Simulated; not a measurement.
# Band structure of antimonene bilayer

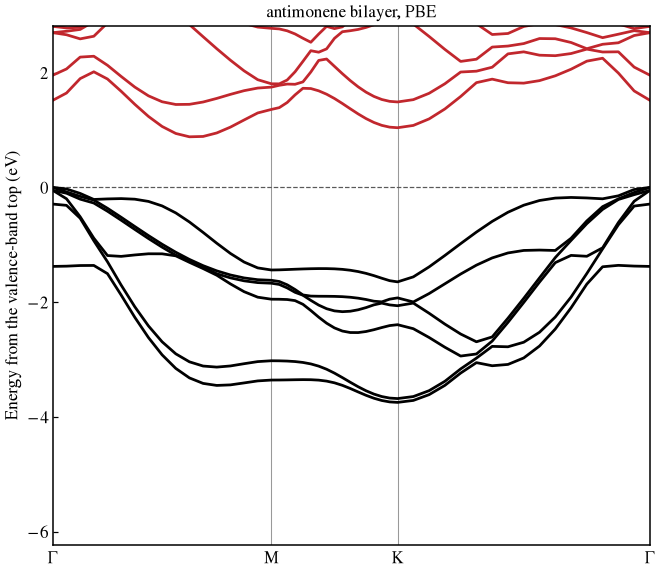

Antimonene bilayer, with a = 4.066 Å in the plane. The plot shows bands calculated with the PBE functional (a plane-wave cutoff of 420 eV and 12 × 12 × 1 k-points). Zero is the top of the valence band.

On the lines shown, the highest filled state is at Γ, the lowest empty one between M and Γ (about 38 % of the way from M). The gap between them is 0.88 eV and indirect; the smallest vertical gap is 1.38 eV, between M and Γ (about 44 % of the way from M). The top valence bands (6 of them) reach down to −3.7 eV. Spin–orbit coupling is left out.

| point | highest filled (eV) | lowest empty (eV) | difference (eV) |
| --- | --- | --- | --- |
| Γ | 0.00 | 1.52 | 1.52 |
| M | −1.44 | 1.36 | 2.80 |
| K | −1.65 | 1.04 | 2.69 |

Measured cost: 47 s on 2 threads of Arm Neoverse N1, shared host (SCF, bands and DOS, PBE-D3(BJ), Sb, 4 atoms, k-mesh 12×12×1, cutoff 420 eV).
